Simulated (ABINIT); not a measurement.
**Positron calculation of GeAu₂ (part 1 of 2)**

- system: GeAu₂ (P-3m1, 3 atoms in the cell)
- method: Kohn-Sham DFT of a periodic cell, PBE, JTH PAW PBE v2.0, no spin polarisation (ABINIT 10.8.3)

The structure was made by swapping elements on the sites of another compound; it need not be a known phase.

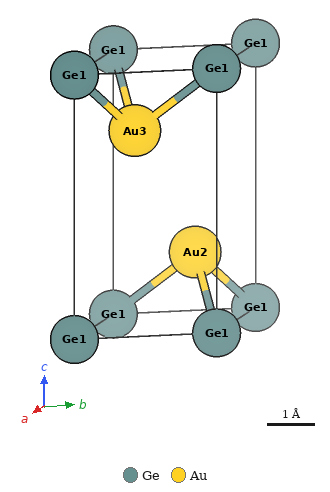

Figure 1. The structure as given in the input (ball-and-stick view of the cell of the calculation, seen slightly off an axis; atoms are numbered from 1 in the order of the input). An atom can appear more than once, as a periodic image. Near neighbours in the periodic cell (some may lie outside the picture): Ge has 6 Au at 2.34 Å; Au has 3 Ge at 2.34 Å.

## Input
```
# Datasets
ndtset 2

# Pseudopotentials
pp_dirpath "./"
pseudos "Ge.GGA_PBE-JTH.xml, Au.GGA_PBE-JTH.xml"

# Structure
acell 3.17342528 3.1734252804 5.80202014 Angstrom
rprim
     1.0000000000     0.0000000000     0.0000000000
    -0.4999999999     0.8660254038     0.0000000000
     0.0000000000     0.0000000000     1.0000000000
ntypat 2
znucl 32 79
natom 3
typat 1 2 2
xred
            0.0            0.0            0.0
            1/3            2/3            1/4
            2/3            1/3            3/4

# Plane-wave basis
ecut 22.0
pawecutdg 44.0
pawovlp 30

# Exchange and correlation
ixc 11

# SCF cycle
nstep 80

# Output
iomode 3
prteig 0
prtebands 0
prtwf 0

# Dataset 1: electrons
kptopt1 1
ngkpt1 7 7 4
nshiftk1 1
shiftk1 0.0 0.0 0.0
nband1 22
occopt1 3
tsmear1 0.1 eV
tolvrs1 1.0e-10
prtden1 1

# Dataset 2: positron in the electrons' density
positron2 1
ixcpositron2 31
getden2 1
kptopt2 0
nkpt2 1
kpt2 0.0 0.0 0.0
nband2 1
occopt2 2
occ2 1.0
posocc2 1.0
toldfe2 1.0e-7
nline2 10
nnsclo2 2
optforces2 0
optstress2 0
prtden2 0
```

Launched with:
```bash
abinit run.abi > log 2>&1
```

## Output
```
.Version 10.8.3 of ABINIT
 DATASET    1 : space group P-3 m 1 (#164); Bravais hP (primitive hexag.)
================================================================================
 Values of the parameters that define the memory need for DATASET  1.
     intxc =       0    ionmov =       0      iscf =      17    lmnmax =      18
     lnmax =       6     mgfft =      48  mpssoang =       3    mqgrid =    3274
     natom =       3  nloc_mem =       2    nspden =       1   nspinor =       1
    nsppol =       1      nsym =      12    n1xccc =       1    ntypat =       2
    occopt =       3   xclevel =       2
       mpw =        1694          nfft =       34992          nkpt =          28
 PAW method is used; the additional fine FFT grid is defined by:
   mgfftf=        72    nfftf =     93312
================================================================================
================================================================================

 DATASET    2 : space group P-3 m 1 (#164); Bravais hP (primitive hexag.)
================================================================================
 Values of the parameters that define the memory need for DATASET  2.
     intxc =       0    ionmov =       0      iscf =      17    lmnmax =      18
     lnmax =       6     mgfft =      48  mpssoang =       3    mqgrid =    3274
     natom =       3  nloc_mem =       2    nspden =       1   nspinor =       1
    nsppol =       1      nsym =      12    n1xccc =       1    ntypat =       2
    occopt =       2   xclevel =       2
       mpw =         846          nfft =       34992          nkpt =           1
 PAW method is used; the additional fine FFT grid is defined by:
   mgfftf=        72    nfftf =     93312
================================================================================
================================================================================

--------------------------------------------------------------------------------
------------- Echo of variables that govern the present computation ------------
--------------------------------------------------------------------------------
 -outvars: echo values of preprocessed input variables --------
            acell      5.9969046602E+00  5.9969046610E+00  1.0964229042E+01 Bohr
              amu      7.26100000E+01  1.96966540E+02
             ecut      2.20000000E+01 Hartree
           getden1          0
           getden2          1
              ixc          11
      ixcpositron1          1
      ixcpositron2         31
           jdtset        1    2
           kptopt1          1
           kptopt2          0
         kptrlatt        7    0    0      0    7    0      0    0    4
          kptrlen1     4.19783326E+01
          kptrlen2     3.00000000E+01
            natom           3
            nband1         22
            nband2          1
           ndtset           2
            ngfft          27      27      48
          ngfftdg          36      36      72
             nkpt1         28
             nkpt2          1
            nline1          4
            nline2         10
           nnsclo1          0
           nnsclo2          2
            nstep          80
             nsym          12
           ntypat           2
           occopt1          3
           occopt2          2
        optforces1          2
        optforces2          0
        optstress1          1
        optstress2          0
        pawecutdg      4.40000000E+01 Hartree
          pawovlp      3.0000000000E+01
         positron1          0
         positron2          1
           prtden1          1
           prtden2          0
        prtebands           0
           prteig           0
            prtwf           0
            rprim      1.0000000000E+00  0.0000000000E+00  0.0000000000E+00
                      -4.9999999990E-01  8.6602540380E-01  0.0000000000E+00
                       0.0000000000E+00  0.0000000000E+00  1.0000000000E+00
           shiftk1     0.00000000E+00  0.00000000E+00  0.00000000E+00
           shiftk2     5.00000000E-01  5.00000000E-01  5.00000000E-01
          spgroup         164
           toldfe1     0.00000000E+00 Hartree
           toldfe2     1.00000000E-07 Hartree
           tolvrs1     1.00000000E-10
           tolvrs2     0.00000000E+00
           tsmear1     3.67493222E-03 Hartree
           tsmear2     1.00000000E-02 Hartree
            typat      1  2  2
           useylm           1
           xangst      0.0000000000E+00  0.0000000000E+00  0.0000000000E+00
                       7.8228153530E-11  1.8321779399E+00  1.4505050350E+00
                       1.5867126400E+00  9.1608896996E-01  4.3515151050E+00
            xcart      0.0000000000E+00  0.0000000000E+00  0.0000000000E+00
                       1.4782978551E-10  3.4623145204E+00  2.7410572604E+00
                       2.9984523302E+00  1.7311572602E+00  8.2231717812E+00
             xred      0.0000000000E+00  0.0000000000E+00  0.0000000000E+00
                       3.3333333333E-01  6.6666666667E-01  2.5000000000E-01
                       6.6666666667E-01  3.3333333333E-01  7.5000000000E-01
            znucl       32.00000   79.00000

================================================================================

 chkinp: Checking input parameters for consistency, jdtset=   1.

 chkinp: Checking input parameters for consistency, jdtset=   2.

================================================================================
== DATASET  1 ==================================================================

--- !DatasetInfo
iteration_state: {dtset: 1, }
dimensions: {natom: 3, nkpt: 28, mband: 22, nsppol: 1, nspinor: 1, nspden: 1, mpw: 1694, }
cutoff_energies: {ecut:  22.0, pawecutdg:  44.0, }
electrons: {nelect:   3.60000000E+01, charge:   0.00000000E+00, occopt:   3.00000000E+00, tsmear:   3.67493222E-03, }
meta: {optdriver: 0, ionmov: 0, optcell: 0, iscf: 17, paral_kgb: 0, }
...

 Exchange-correlation functional for the present dataset will be:
  GGA: Perdew-Burke-Ernzerhof functional - ixc=11
  J.P.Perdew, K.Burke, M.Ernzerhof, PRL 77, 3865 (1996)

 Real(R)+Recip(G) space primitive vectors, cartesian coordinates (Bohr,Bohr^-1):
 R(1)=  5.9969047  0.0000000  0.0000000  G(1)=  0.1667527  0.0962747  0.0000000
 R(2)= -2.9984523  5.1934718  0.0000000  G(2)=  0.0000000  0.1925494  0.0000000
 R(3)=  0.0000000  0.0000000 10.9642290  G(3)=  0.0000000  0.0000000  0.0912057
 Unit cell volume ucvol=  3.4147823E+02 bohr^3
 Angles (23,13,12)=  9.00000000E+01  9.00000000E+01  1.20000000E+02 degrees

 Coarse grid specifications (used for wave-functions):

 getcut: wavevector=  0.0000  0.0000  0.0000  ngfft=  27  27  48
         ecut(hartree)=     22.000   => boxcut(ratio)=   2.05541

 Fine grid specifications (used for densities):

 getcut: wavevector=  0.0000  0.0000  0.0000  ngfft=  36  36  72
         ecut(hartree)=     44.000   => boxcut(ratio)=   2.01041

--- Pseudopotential description ------------------------------------------------
- pspini: atom type   1  psp file is ./Ge.GGA_PBE-JTH.xml
 Pseudopotential format is: paw10
 basis_size (lnmax)=  6 (lmn_size= 18), orbitals=   0   0   1   1   2   2
 Spheres core radius: rc_sph= 2.30476891
 Shapefunction is SIN type: shapef(r)=[sin(pi*r/rshp)/(pi*r/rshp)]**2
 Radius for shape functions =  1.99988291
 Compensation charge density is not taken into account in XC energy/potential

- pspini: atom type   2  psp file is ./Au.GGA_PBE-JTH.xml
 Pseudopotential format is: paw10
 basis_size (lnmax)=  6 (lmn_size= 18), orbitals=   0   0   1   1   2   2
 Spheres core radius: rc_sph= 2.50869560
 Shapefunction is SIN type: shapef(r)=[sin(pi*r/rshp)/(pi*r/rshp)]**2
 Radius for shape functions =  2.26305713
 Compensation charge density is not taken into account in XC energy/potential

   3.26395467E+03                                ecore*ucvol(ha*bohr**3)
--------------------------------------------------------------------------------

================================================================================

--- !BeginCycle
iteration_state: {dtset: 1, }
solver: {iscf: 17, nstep: 80, nline: 4, wfoptalg: 10, }
tolerances: {tolvrs: 1.00E-10, }
...

     iter   Etot(hartree)      deltaE(h)  residm     nres2
 ETOT  1  -163.24037092682    -1.632E+02 1.223E+00 3.383E+01
 ETOT  2  -163.90190923128    -6.615E-01 9.121E-02 1.779E+01
 ETOT  3  -163.79844099753     1.035E-01 4.067E-02 5.442E+00
 ETOT  4  -163.79163520678     6.806E-03 3.399E-02 1.920E+00
 ETOT  5  -163.78201752499     9.618E-03 5.315E-02 1.138E-01
 ETOT  6  -163.78604810994    -4.031E-03 9.524E-03 1.371E-01
 ETOT  7  -163.78868228424    -2.634E-03 1.926E-01 1.904E-01
 ETOT  8  -163.78886168133    -1.794E-04 1.023E-02 1.759E-01
 ETOT  9  -163.78849351635     3.682E-04 2.704E-03 3.249E-02
 ETOT 10  -163.78850218332    -8.667E-06 7.910E-04 3.120E-03
 ETOT 11  -163.78857594713    -7.376E-05 2.340E-04 1.122E-02
 ETOT 12  -163.78855146415     2.448E-05 2.098E-04 2.042E-03
 ETOT 13  -163.78855101569     4.485E-07 5.541E-05 7.032E-04
 ETOT 14  -163.78854968649     1.329E-06 7.971E-05 7.276E-05
 ETOT 15  -163.78855006167    -3.752E-07 1.860E-05 2.549E-06
 ETOT 16  -163.78855026153    -1.999E-07 3.312E-05 5.005E-05
 ETOT 17  -163.78855023531     2.623E-08 9.901E-06 6.332E-06
 ETOT 18  -163.78855024266    -7.350E-09 1.924E-05 1.084E-05
 ETOT 19  -163.78855028500    -4.235E-08 8.283E-06 8.893E-07
 ETOT 20  -163.78855027074     1.426E-08 1.576E-05 2.579E-07
 ETOT 21  -163.78855026205     8.688E-09 6.961E-06 3.508E-09
 ETOT 22  -163.78855026213    -7.987E-11 1.307E-05 2.407E-08
 ETOT 23  -163.78855026322    -1.089E-09 6.440E-06 1.038E-08
 ETOT 24  -163.78855026601    -2.795E-09 1.078E-05 4.125E-09
 ETOT 25  -163.78855026502     9.972E-10 6.506E-06 8.161E-10
 ETOT 26  -163.78855026459     4.260E-10 9.273E-06 2.990E-11

 At SCF step   26       nres2   =  2.99E-11 < tolvrs=  1.00E-10 =>converged.

 Cartesian components of stress tensor (hartree/bohr^3)
  sigma(1 1)= -1.58129875E-03  sigma(3 2)=  0.00000000E+00
  sigma(2 2)= -1.58129875E-03  sigma(3 1)=  0.00000000E+00
  sigma(3 3)= -1.55745355E-03  sigma(2 1)= -1.12761768E-12

--- !ResultsGS
iteration_state: {dtset: 1, }
comment   : Summary of ground state results
lattice_vectors:
- [  5.9969047,   0.0000000,   0.0000000, ]
- [ -2.9984523,   5.1934718,   0.0000000, ]
- [  0.0000000,   0.0000000,  10.9642290, ]
lattice_lengths: [   5.99690,    5.99690,   10.96423, ]
lattice_angles: [ 90.000,  90.000, 120.000, ] # degrees, (23, 13, 12)
lattice_volume:   3.4147823E+02
convergence: {deltae:  4.260E-10, res2:  2.990E-11, residm:  9.273E-06, diffor: null, }
etotal    :  -1.63788550E+02
entropy   :   0.00000000E+00
fermie    :   3.38544019E-01
cartesian_stress_tensor: # hartree/bohr^3
- [ -1.58129875E-03,  -1.12761768E-12,   0.00000000E+00, ]
- [ -1.12761768E-12,  -1.58129875E-03,   0.00000000E+00, ]
- [  0.00000000E+00,   0.00000000E+00,  -1.55745355E-03, ]
pressure_GPa:   4.6290E+01
xred      :
- [  0.0000E+00,   0.0000E+00,   0.0000E+00, Ge]
- [  3.3333E-01,   6.6667E-01,   2.5000E-01, Au]
- [  6.6667E-01,   3.3333E-01,   7.5000E-01, Au]
cartesian_forces: # hartree/bohr
- [ -9.57879128E-28,   1.65909532E-27,  -0.00000000E+00, ]
- [ -3.83151651E-27,  -3.31819064E-27,   1.12746745E-01, ]
- [  4.78939564E-27,   1.65909532E-27,  -1.12746745E-01, ]
force_length_stats: {min:   1.91575826E-27, max:   1.12746745E-01, mean:   7.51644969E-02, }
...

 Integrated electronic density in atomic spheres:
 ------------------------------------------------
 Atom  Sphere_radius  Integrated_density
    1        2.30477         12.82508329
    2        2.50870          9.75689446
    3        2.50870          9.75689446

================================================================================

 ----iterations are completed or convergence reached----

 Mean square residual over all n,k,spin=   31.721E-09; max=  92.729E-07
 reduced coordinates (array xred) for    3 atoms
       0.000000000000      0.000000000000      0.000000000000
       0.333333333333      0.666666666667      0.250000000000
       0.666666666667      0.333333333333      0.750000000000
 rms dE/dt=  5.8274E-01; max dE/dt=  1.2362E+00; dE/dt below (all hartree)
    1       0.000000000000      0.000000000000      0.000000000000
    2       0.000000000000      0.000000000000     -1.236181139862
    3      -0.000000000000      0.000000000000      1.236181139862

 cartesian coordinates (angstrom) at end:
    1      0.00000000000000     0.00000000000000     0.00000000000000
    2      0.00000000007823     1.83217793992503     1.45050503500000
    3      1.58671264003911     0.91608896996251     4.35151510500000
```

The ABINIT run behind this (3 atoms in its input) took 64 s (wall time) on one thread of Arm Neoverse V2. The host was shared, so the time is rough.
